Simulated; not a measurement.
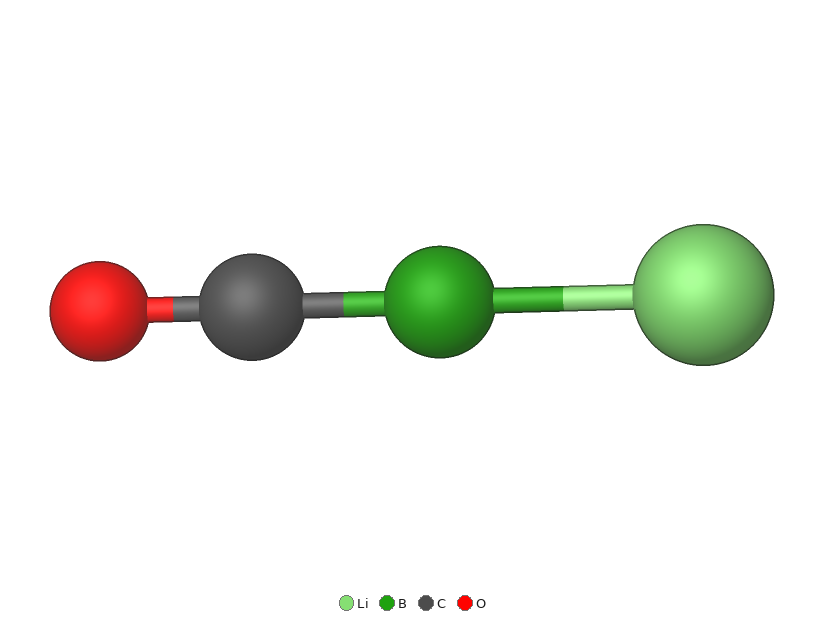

The geometry was computed by an optimisation with PBE-D4/def2-SVP. No frequency run is at hand to confirm it as a minimum. Level of theory: RKS PBE-D4/def2-SVP.

### What is the dipole moment?

6.69 D.

Timing: the run behind this (4 atoms in its input) took 25 s on 2 threads of Arm Neoverse V1. The host was shared, and the program was a development build.
